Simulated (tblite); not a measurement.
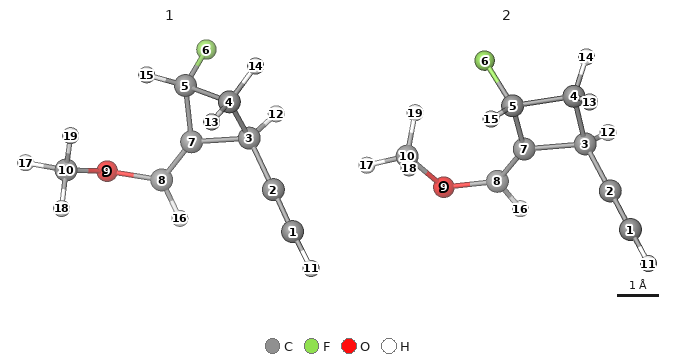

Two geometries of C$_{8}$H$_{9}$FO, drawn at one scale. One is the start of a relaxation, the other its converged end. The picture is a ball-and-stick view, seen from a free direction.

Computed with tblite, GFN2-xTB geometry optimisation, gas phase. 

Q: Which geometry has the lower energy?

A: Structure 2 is the relaxed one. The energy falls by 25.8 kcal/mol in 126 geometry steps. F6 moves most after the best rigid fit: 1.84 Å. By element the largest moves are F 1.84 Å, H 1.55 Å, C 0.83 Å, O 0.40 Å. Some distances before and after: C3–C4 1.497 → 1.550 Å, C10–H17 1.133 → 1.089 Å, C8–O9 1.386 → 1.346 Å, C3–C7 1.485 → 1.520 Å. Among the angles between lasting bonds that change: F6–C5–H15 116.4° → 105.8°, C7–C8–O9 121.1° → 131.4°, O9–C8–H16 119.1° → 109.8°. Groups turn about C8–O9 by about 70°, C3–C7 by about 40°, C4–C5 by about 35°.

Time and hardware: the GFN2-xTB geometry optimisation behind this (19 atoms in its input) took 1.6 s (wall time) on one thread of Intel Xeon Platinum 8259CL, with a peak memory of 0.18 GiB. The host was shared with other jobs.
